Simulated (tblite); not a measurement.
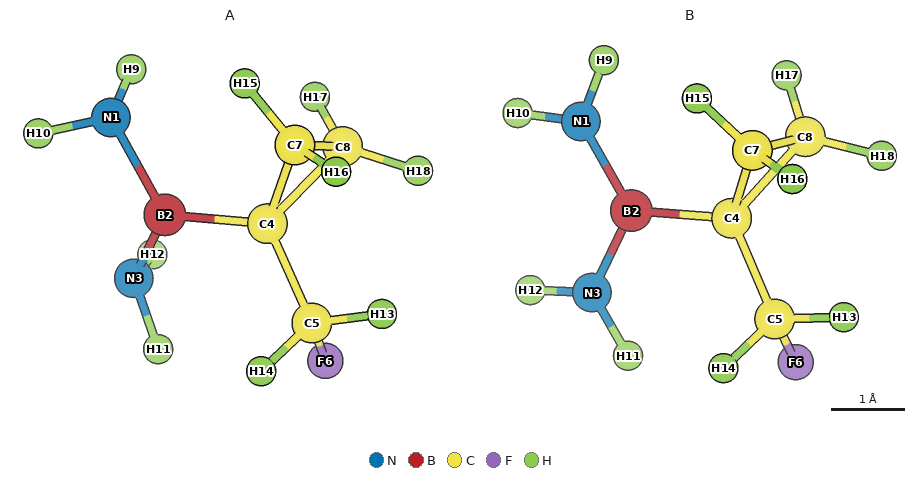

Two geometries of C$_{4}$H$_{10}$BFN$_{2}$, drawn at one scale. One is the start of a relaxation, the other its converged end. A ball-and-stick model, seen at a tilt.

All numbers below come from tblite 0.8.0, GFN2-xTB geometry optimisation, gas phase. 

Which geometry has the lower energy?

Answer. Structure B is the relaxed one. The energy falls by 163.5 kJ/mol in 122 geometry steps. H12 moves most after the best rigid fit: 1.39 Å. Largest moves by element: H 1.39 Å, N 0.50 Å, B 0.26 Å, C 0.18 Å, F 0.15 Å. Among the contacts that change: N1–B2 1.539 → 1.405 Å, B2–N3 1.494 → 1.401 Å, C7–H16 1.126 → 1.081 Å, C8–H17 1.114 → 1.079 Å. Among the angles between lasting bonds that change: B2–N1–H10 106.8° → 122.9°, B2–N1–H9 109.6° → 124.1°, B2–N3–H11 112.3° → 123.3°. Cost: 1.1 s on 1 thread of Arm Neoverse N1 (shared host).
